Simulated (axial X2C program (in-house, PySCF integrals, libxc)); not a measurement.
Relativistic diatomic calculation for AtIn⁻

- system: AtIn⁻. The reference is closed-shell AtIn; the roots are the vertical energy changes on adding an electron to it, which gives states of AtIn⁻. The distance is the PBE0 minimum at charge 0.
- method: EOM-EA-CCSD, two-component X2C with atomic mean-field Coulomb and Gaunt terms, At dyall-acv3z, In dyall-acv3z (cores contracted) (axial X2C program (in-house, PySCF integrals, libxc))

### Input file
```
{"zs": [85, 49], "q": -1, "bas": ["dyall-acv3z", "dyall-acv3z"], "r0": 2.89, "eom": "ea", "thr": -1.0, "nmax": 92, "grid": [1, 0.96, 1.045, 0.92, 1.09, 1.15], "rq": 0}
```

The line is the task of a batch: nuclear charges, charge, bases, a first guess of the distance and further settings. This report covers the levels named above. The log is that of the reference distance 2.879 Å.

Launched within a batch (the task file carries these settings):
```bash
python <driver script> task.json out
```

### The program's output
```
two-component X2C + atomic mean field  HF
basis functions 309  fitting functions 1655  grid points 5804
iter        total energy     max residual
   1     -28754.040835490     1.42e+01
   2     -28754.331287557     9.33e-02
   3     -28754.332456976     5.82e-02
   4     -28754.332624867     4.94e-03
   5     -28754.332656658     3.11e-03
   6     -28754.332659637     4.77e-04
   7     -28754.332660261     3.36e-04
   8     -28754.332660345     1.54e-04
   9     -28754.332660359     1.29e-05
  10     -28754.332660361     2.07e-05
  11     -28754.332660362     7.60e-06
  12     -28754.332660362     2.74e-06
  13     -28754.332660362     1.63e-06
converged
one-electron -40825.76981463  Coulomb 11905.66549094  exact exchange -573.53322287  xc functional 0.00000000  nuclear repulsion 765.55160941  atomic mean-field constant -26.24672322
correlated 10  virtual 358  natural virtual 92  E(MP2) -0.169527610  MP2 remainder -0.019222516
iter   CCSD correlation   residual
   1     -0.165087153   1.22e-01
   2     -0.171161031   4.72e-02
   3     -0.171802175   1.52e-02
   4     -0.171798789   5.19e-03
   5     -0.171814967   1.50e-03
   6     -0.171812531   7.01e-04
   7     -0.171812283   2.86e-04
   8     -0.171813978   1.08e-04
   9     -0.171813553   4.71e-05
  10     -0.171813521   2.45e-05
  11     -0.171813336   1.17e-05
  12     -0.171813320   4.82e-06
(T) -0.006636838673526155  T1 0.0192  D1 0.0289  max T2 0.037
EOM-EA-CCSD roots
2*Omega      energy/Eh   energy/eV  one-particle weight
    1      -0.01677945     -0.4566      0.949
    1       0.01084028      0.2950      0.982
    1       0.01906359      0.5187      0.984
    1       0.02474066      0.6732      0.989
    1       0.04789005      1.3032      0.971
    3      -0.01048558     -0.2853      0.953
    3       0.02558248      0.6961      0.988
    3       0.07287361      1.9830      0.971
    3       0.07620722      2.0737      0.988
    5       0.07248278      1.9724      0.972
    5       0.14704267      4.0012      0.023
    7       0.16406465      4.4644      0.000
```

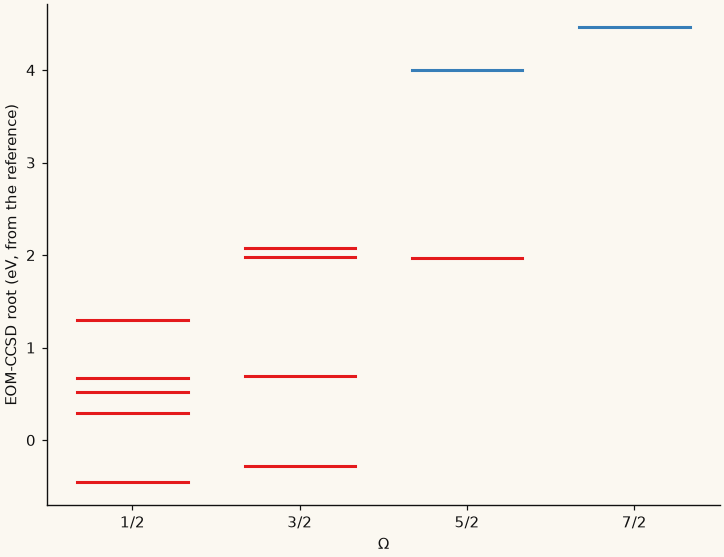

Fig. 1: EOM-CCSD roots by Ω at 2.88 Å; roots whose one-particle weight is under 0.8 have the second colour. The lowest has Ω = 1/2 and lies at −0.457 eV, with one-particle weight 0.95. 2 of the 12 roots are less well described at this level.

### Summary

| quantity | value |
| --- | --- |
| outcome | converged |
| HF energy of the reference AtIn | −28754.33266 hartree |
| MP2 energy of the reference AtIn | −28754.50219 hartree |
| CCSD energy of the reference AtIn (with the MP2 share of the virtual spinors left out of the coupled-cluster step) | −28754.52370 hartree |
| CCSD(T) energy of the reference AtIn | −28754.53033 hartree |
| T1 diagnostic (spinor form; for a closed shell √2 times the usual value) | 0.019 |
| hardware | 1 thread of Arm Neoverse N1, 24 GiB of memory available, shared host |
| wall time | 17 s |
| peak memory | 0.88 GiB |
